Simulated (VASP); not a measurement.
## BiSb: band edges, masses and strain

Aim: the gap of BiSb, the masses at its band edges and their response to strain. The cell is generated by rule, not measured, and may not be a known phase.

Calculated with VASP 6.6.1; PBE; plane waves and PAW (Sb, Bi_d), in the first sound run; inputs show where later runs differ.

The structure was built from a prototype and need not be the compound's stable phase.

### Step 1. Starting point

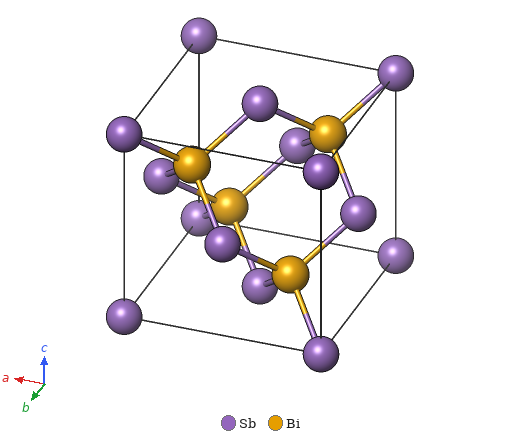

The starting structure, seen from a free direction (antimony purple, bismuth orange). This picture shows the conventional cell, with its axes. Bonds to atoms that aren't drawn are left out. Some periodic images of atoms are drawn too.

Coordinates:

```
Sb Bi
1.0
     0.00000    3.34863    3.34863
     3.34863    0.00000    3.34863
     3.34863    3.34863    0.00000
Sb Bi
1 1
Direct
  0.00000 0.00000 0.00000
  0.25000 0.25000 0.25000
```

### Step 2. Relaxation of the atoms

The cell is kept as given; the atoms are relaxed first, so that no residual force shifts the band edges.

File INCAR:

```
SYSTEM = BiSb
PREC = Accurate
ENCUT = 400
EDIFF = 1E-06
NELM = 100
ISMEAR = 0
SIGMA = 0.02
LREAL = .FALSE.
ALGO = Normal
GGA = PE
NBANDS = 16
LORBIT = 11
LWAVE = .FALSE.
LCHARG = .FALSE.
KPAR = 4
IBRION = 2
NSW = 40
ISIF = 2
EDIFFG = -0.005
```

File POSCAR:

```
BiSb
1.0
    0.0000000000      3.3486300000      3.3486300000
    3.3486300000      0.0000000000      3.3486300000
    3.3486300000      3.3486300000      0.0000000000
Sb Bi
1 1
Direct
    0.0000000000      0.0000000000      0.0000000000
    0.2500000000      0.2500000000      0.2500000000
```

File KPOINTS:

```
Automatic mesh
0
Gamma
8 8 8
0 0 0
```

Potentials, in the order of the species: Sb and Bi_d (PBE family, release 64).

Started as:

```sh
> mpirun -np 4 vasp_std
```

What it wrote:

```text
[banner, memory and clock lines left out]
running    4 mpi-ranks, on    1 nodes
 distrk:  each k-point on    1 cores,    4 groups
 distr:  one band on    1 cores,    1 groups

 POSCAR found type information on POSCAR SbBi
 POSCAR found :  2 types and       2 ions
 LDA part: xc-table for (Slater+PW92), standard interpolation
 POSCAR, INCAR and KPOINTS ok, starting setup
 FFT: planning ... GRIDC
 FFT: planning ... GRID_SOFT
 FFT: planning ... GRID
 WAVECAR not read
 entering main loop
       N       E                     dE             d eps       ncg     rms          rms(c)
DAV:   1     0.143538803240E+03    0.14354E+03   -0.84911E+03   928   0.985E+02
DAV:   2     0.246956292296E+01   -0.14107E+03   -0.13888E+03  1064   0.293E+02
DAV:   3    -0.701134060123E+01   -0.94809E+01   -0.94040E+01  1144   0.865E+01
DAV:   4    -0.724305443640E+01   -0.23171E+00   -0.23169E+00  1224   0.158E+01
DAV:   5    -0.725184691126E+01   -0.87925E-02   -0.87924E-02  1320   0.256E+00    0.248E+00
DAV:   6    -0.719189858054E+01    0.59948E-01   -0.11352E-01  1136   0.190E+00    0.145E+00
DAV:   7    -0.718064386870E+01    0.11255E-01   -0.45370E-02  1128   0.970E-01    0.626E-01
DAV:   8    -0.718028770145E+01    0.35617E-03   -0.60747E-03  1392   0.528E-01    0.852E-02
DAV:   9    -0.718029681163E+01   -0.91102E-05   -0.47189E-04  1128   0.170E-01    0.390E-02
DAV:  10    -0.718034139845E+01   -0.44587E-04   -0.10943E-04  1056   0.485E-02    0.137E-02
DAV:  11    -0.718034505414E+01   -0.36557E-05   -0.14987E-05  1264   0.350E-02    0.105E-02
DAV:  12    -0.718034517653E+01   -0.12239E-06   -0.53661E-06  1008   0.133E-02
   1 F= -.71803452E+01 E0= -.71799883E+01  d E =-.718035E+01
 curvature:   0.00 expect dE= 0.000E+00 dE for cont linesearch  0.000E+00
 trial: gam= 0.00000 g(F)=  0.139E-46 g(S)=  0.000E+00 ort = 0.000E+00 (trialstep = 0.100E+01)
 search vector abs. value=  0.100E-09
 reached required accuracy - stopping structural energy minimisation
```

Wall time 11 s (4 MPI ranks of AMD EPYC 7R43, shared host); peak memory 0.61 GiB; 41 s of CPU time.

The logs omit lines about the potential files and the build; timing stands in the text.

From OUTCAR (step 2):

```text
ion  position               nearest neighbor table
   1  0.000  0.000  0.000-   2 2.90   2 2.90   2 2.90   2 2.90
   2  0.250  0.250  0.250-   1 2.90   1 2.90   1 2.90   1 2.90

  LATTYP: Found a face centered cubic cell.
 ALAT       =     6.6972600000

 Subroutine GETGRP returns: Found 24 space group operations
 (whereof 24 operations were pure point group operations)

The static configuration has the point symmetry T_d .

 Found     29 irreducible k-points:

   k-points           NKPTS =     29   k-points in BZ     NKDIM =     29   number of bands    NBANDS=     16

   dimension x,y,z NGX =    32 NGY =   32 NGZ =   32
   dimension x,y,z NGXF=    64 NGYF=   64 NGZF=   64

   ENCUT  =  400.0 eV  29.40 Ry    5.42 a.u.   7.72  7.72  7.72*2*pi/ulx,y,z

   NELECT =      20.0000    total number of electrons

 k-points in reciprocal lattice and weights: Automatic mesh
   0.00000000  0.00000000  0.00000000       0.002
   0.12500000  0.00000000  0.00000000       0.016
   0.25000000  0.00000000  0.00000000       0.016
   0.37500000  0.00000000  0.00000000       0.016
   0.50000000  0.00000000  0.00000000       0.008
   0.12500000  0.12500000  0.00000000       0.012
   0.25000000  0.12500000  0.00000000       0.047
   0.37500000  0.12500000  0.00000000       0.047
   0.50000000  0.12500000  0.00000000       0.047
[...]
-0.37500000  0.50000000  0.12500000       0.023
  -0.25000000  0.50000000  0.25000000       0.012

 average (electrostatic) potential at core
       1 -87.2629       2-105.6982

 E-fermi :   5.5276

 k-point     1 :       0.0000    0.0000    0.0000
  band No.  band energies     occupation
    ...
      6      -7.6343      2.00000
      7      -0.1497      2.00000
      8       3.7711      2.00000
      9       3.7711      2.00000
     10       3.7711      2.00000
     11       6.1723      0.00000
     12       6.1723      0.00000
     13       6.1723      0.00000
     14       9.1110      0.00000
     15      12.3967      0.00000
    ...

 k-point     2 :       0.1250    0.0000    0.0000
  band No.  band energies     occupation
    ...
      6      -7.5154      2.00000
      7      -0.6754      2.00000
      8       3.5594      2.00000
      9       3.5594      2.00000
     10       3.7054      2.00000
     11       6.4623      0.00000
     12       6.4623      0.00000
     13       6.5266      0.00000
     14       9.7802      0.00000
     15      11.7384      0.00000
    ...

 k-point     3 :       0.2500    0.0000    0.0000
  band No.  band energies     occupation
    ...
      6      -7.1824      2.00000
      7      -1.7720      2.00000
      8       3.1773      2.00000
      9       3.1773      2.00000
     10       3.4047      2.00000
     11       6.9746      0.00000
     12       6.9746      0.00000
     13       7.7026      0.00000
     14      10.6598      0.00000
     15      11.4958      0.00000
    ...

  Total        4.2499011      4.2499011      4.2499011      0.0000000      0.0000000     -0.0000000
  in kB       90.6688097     90.6688097     90.6688097      0.0000000      0.0000000     -0.0000000
  external PRESSURE =      90.6688097 kB  Pullay stress =       0.0000000 kB

  energy-cutoff  :      400.00
  volume of cell :       75.10
      direct lattice vectors                 reciprocal lattice vectors
     0.000000000  3.348630000  3.348630000    -0.149314794  0.149314794  0.149314794
     3.348630000  0.000000000  3.348630000     0.149314794 -0.149314794  0.149314794
     3.348630000  3.348630000  0.000000000     0.149314794  0.149314794 -0.149314794

 POSITION                                       TOTAL-FORCE (eV/Angst)
 -----------------------------------------------------------------------------------
      0.00000      0.00000      0.00000        -0.000000     -0.000000     -0.000000
      1.67431      1.67431      1.67431         0.000000      0.000000      0.000000
 -----------------------------------------------------------------------------------
    total drift:                               -0.000000     -0.000000     -0.000000

  FREE ENERGIE OF THE ION-ELECTRON SYSTEM (eV)
  ---------------------------------------------------
  free  energy   TOTEN  =        -7.1803451765 eV

  energy  without entropy=       -7.1796314506  energy(sigma->0) =       -7.17998831

 reached required accuracy - stopping structural energy minimisation

 total charge
# of ion       s       p       d       tot
------------------------------------------
    1        1.211   1.244   0.030   2.484
    2        1.578   1.370   9.929  12.877
--------------------------------------------------
tot          2.789   2.614   9.958  15.361

[... 3 further parts left out ...]
```

The k-mesh is coarse for a metal. The run keeps the 24 symmetry operations of its start, so it cannot find a distortion of lower symmetry.

The forces vanish from the start, and no atom moves.

Numbers from this step:

| Item | Value |
| --- | --- |
| SCF cycles | 12 |
| electrons | 20 |
| bands | 16 |
| irreducible k-points | 29 |
| symmetry operations | 24 |
| free energy (TOTEN) | -7.180 eV |
| energy at zero smearing | -7.180 eV |
| Fermi energy | 5.528 eV |
| pressure | 9.067 GPa |
| metallic | yes |

### Step 3. Bands on a dense mesh

A dense even mesh and a path are solved together, since either alone can miss a band edge.

Changes to INCAR since step 2:

```diff
@@ -10,3 +10,3 @@
 GGA = PE
-NBANDS = 16
+NBANDS = 22
 LORBIT = 11
@@ -15,5 +15,2 @@
 KPAR = 4
-IBRION = 2
-NSW = 40
 ISIF = 2
-EDIFFG = -0.005
```

POSCAR is that of step 2.

File KPOINTS:

```
Automatic mesh
0
Gamma
10 10 10
0 0 0
```

File KPOINTS_OPT:

```
Line mode
24
Line-mode
Reciprocal
  0.00000000   0.00000000   0.00000000 GAMMA
  0.50000000   0.00000000   0.50000000 X

  0.50000000   0.00000000   0.50000000 X
  0.50000000   0.25000000   0.75000000 W

  0.50000000   0.25000000   0.75000000 W
  0.37500000   0.37500000   0.75000000 K

  0.37500000   0.37500000   0.75000000 K
  0.00000000   0.00000000   0.00000000 GAMMA

  0.00000000   0.00000000   0.00000000 GAMMA
  0.50000000   0.50000000   0.50000000 L

  0.50000000   0.50000000   0.50000000 L
  0.62500000   0.25000000   0.62500000 U

  0.62500000   0.25000000   0.62500000 U
  0.50000000   0.25000000   0.75000000 W

  0.50000000   0.25000000   0.75000000 W
  0.50000000   0.50000000   0.50000000 L

  0.50000000   0.50000000   0.50000000 L
  0.37500000   0.37500000   0.75000000 K

  0.62500000   0.25000000   0.62500000 U
  0.50000000   0.00000000   0.50000000 X
```

Started as:

```sh
> mpirun -np 4 vasp_std
```

What it wrote:

```text
[... set-up lines as in an earlier step ...]
 entering main loop
       N       E                     dE             d eps       ncg     rms          rms(c)
DAV:   1     0.153158562674E+03    0.15316E+03   -0.79716E+03  2068   0.709E+02
DAV:   2     0.540499463888E+01   -0.14775E+03   -0.14303E+03  2142   0.237E+02
DAV:   3    -0.689731965723E+01   -0.12302E+02   -0.12235E+02  2508   0.744E+01
DAV:   4    -0.725250532256E+01   -0.35519E+00   -0.35497E+00  2474   0.141E+01
DAV:   5    -0.726849826356E+01   -0.15993E-01   -0.15992E-01  2862   0.278E+00    0.247E+00
DAV:   6    -0.721530534802E+01    0.53193E-01   -0.84599E-02  2662   0.135E+00    0.143E+00
DAV:   7    -0.720443317558E+01    0.10872E-01   -0.36209E-02  2446   0.693E-01    0.571E-01
DAV:   8    -0.720412183246E+01    0.31134E-03   -0.50478E-03  2818   0.361E-01    0.975E-02
DAV:   9    -0.720413299185E+01   -0.11159E-04   -0.43160E-04  2526   0.124E-01    0.388E-02
DAV:  10    -0.720415548791E+01   -0.22496E-04   -0.74223E-05  2438   0.347E-02    0.905E-03
DAV:  11    -0.720415869550E+01   -0.32076E-05   -0.97610E-06  2688   0.227E-02    0.796E-03
DAV:  12    -0.720415869587E+01   -0.36107E-09   -0.21837E-06  2318   0.663E-03
   1 F= -.72041587E+01 E0= -.72039407E+01  d E =-.435999E-03
 Start KPOINTS_OPT (optional k-point list driver)
k-point batch [1-47\240]
       N       E                     dE             ncg
DAV:   1    -0.741814569842E+03   -0.19926E+05     2076
DAV:   2    -0.770299760797E+04   -0.69612E+04     2200
DAV:   3    -0.827462531909E+04   -0.57163E+03     2594
DAV:   4    -0.829072062022E+04   -0.16095E+02     2520
DAV:   5    -0.829133568478E+04   -0.61506E+00     2854
DAV:   6    -0.829136671785E+04   -0.31033E-01     2790
DAV:   7    -0.829136706915E+04   -0.35130E-03     2918
DAV:   8    -0.829136707354E+04   -0.43935E-05     2070
DAV:   9    -0.829136707392E+04   -0.37693E-06     1784
[...]
k-point batch [236-240\240]
       N       E                     dE             ncg
DAV:   1     0.216788526465E+05   -0.27580E+04      220
DAV:   2     0.209854962084E+05   -0.69336E+03      220
DAV:   3     0.209254515860E+05   -0.60045E+02      276
DAV:   4     0.209238085651E+05   -0.16430E+01      280
DAV:   5     0.209237327350E+05   -0.75830E-01      290
DAV:   6     0.209237301107E+05   -0.26242E-02      304
DAV:   7     0.209237300571E+05   -0.53641E-04      306
DAV:   8     0.209237300566E+05   -0.52998E-06      280
```

It took 55 s on 4 MPI ranks; peak memory 0.82 GiB; 3.5 min of CPU time.

OUTCAR, selected parts (step 3):

```text
The static configuration has the point symmetry T_d .

 Found     47 irreducible k-points:

   k-points           NKPTS =     47   k-points in BZ     NKDIM =     47   number of bands    NBANDS=     22

   NELECT =      20.0000    total number of electrons

 E-fermi :   5.5168

 k-point     1 :       0.0000    0.0000    0.0000
  band No.  band energies     occupation
    ...
      6      -7.6440      2.00000
      7      -0.1677      2.00000
      8       3.7584      2.00000
      9       3.7584      2.00000
     10       3.7584      2.00000
     11       6.1636      0.00000
     12       6.1636      0.00000
     13       6.1636      0.00000
     14       9.0959      0.00000
     15      12.3897      0.00000
    ...

 k-point     2 :       0.1000    0.0000    0.0000
  band No.  band energies     occupation
    ...
      6      -7.5674      2.00000
      7      -0.5177      2.00000
      8       3.6154      2.00000
      9       3.6154      2.00000
     10       3.7254      2.00000
     11       6.3590      0.00000
     12       6.3590      0.00000
     13       6.3792      0.00000
     14       9.5479      0.00000
     15      11.8620      0.00000
    ...

  Total        4.1127636      4.1127636      4.1127636      0.0000000      0.0000000     -0.0000000
  in kB       87.7430745     87.7430745     87.7430745      0.0000000      0.0000000     -0.0000000
  external PRESSURE =      87.7430745 kB  Pullay stress =       0.0000000 kB

  FREE ENERGIE OF THE ION-ELECTRON SYSTEM (eV)
  ---------------------------------------------------
  free  energy   TOTEN  =        -7.2041586959 eV

  energy  without entropy=       -7.2037226970  energy(sigma->0) =       -7.20394070

 total charge
# of ion       s       p       d       tot
------------------------------------------
    1        1.215   1.235   0.030   2.480
    2        1.573   1.374   9.929  12.876
--------------------------------------------------
tot          2.788   2.609   9.960  15.357

[... 7 parts as in an earlier step ...]

[... 6 further parts left out ...]
```

This step gave:

```
bands                   : 22
irreducible k-points    : 47
free energy (TOTEN)     : -7.204 eV
energy at zero smearing : -7.204 eV
Fermi energy            : 5.517 eV
pressure                : 8.774 GPa
```

Electronic bands along the path, in eV, zero at the Fermi level; # counts the bands kept:

```
    point     #1     #2     #3     #4     #5    #6    #7    #8
        Γ  -5.68  -1.76  -1.76  -1.76   0.65  0.65  0.65  3.58
        X  -9.63  -3.81  -3.81  -0.76  -0.46  5.16  5.16  6.46
        W  -9.60  -4.20  -4.17   0.73   1.35  2.72  2.88  6.81
        K  -9.51  -4.45  -3.52  -0.56   1.39  3.61  3.96  5.12
        Γ  -5.68  -1.76  -1.76  -1.76   0.65  0.65  0.65  3.58
        L  -8.80  -2.74  -2.74  -2.53   1.82  1.82  4.63  5.65
        U  -9.51  -4.45  -3.52  -0.56   1.39  3.61  3.96  5.12
        W  -9.60  -4.20  -4.17   0.73   1.35  2.72  2.88  6.81
        L  -8.80  -2.74  -2.74  -2.53   1.82  1.82  4.63  5.65
        K  -9.51  -4.45  -3.52  -0.56   1.39  3.61  3.96  5.12
jump to U  -9.51  -4.45  -3.52  -0.56   1.39  3.61  3.96  5.12
        X  -9.63  -3.81  -3.81  -0.76  -0.46  5.16  5.16  6.46
```

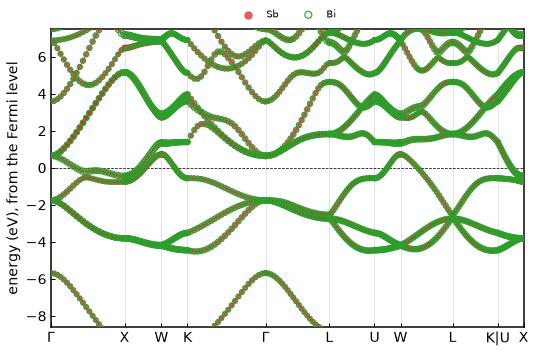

Electronic bands along the path; dots are coloured as in the legend, and their area grows with the weight.

Of the bands kept, 2 cross the Fermi level on this path.

(Part 1 of 2 ends here.)

[Lines on the potential files, build, host, timing and source positions are cut from VASP's logs without a mark.]

[Logs are printed without paths, hosts, clocks, repeated set-up lines and the standing remarks that a program may print on its own settings, such as how far it seeks lower states.]

[Hosts, paths, dates, database ids (printed as entryN), source tags and the programs' standing remarks are cut or masked in the printed files.]

[In band tables of VASP the shares of atoms and orbitals are scaled to a sum of 1 inside the atoms' spheres.]
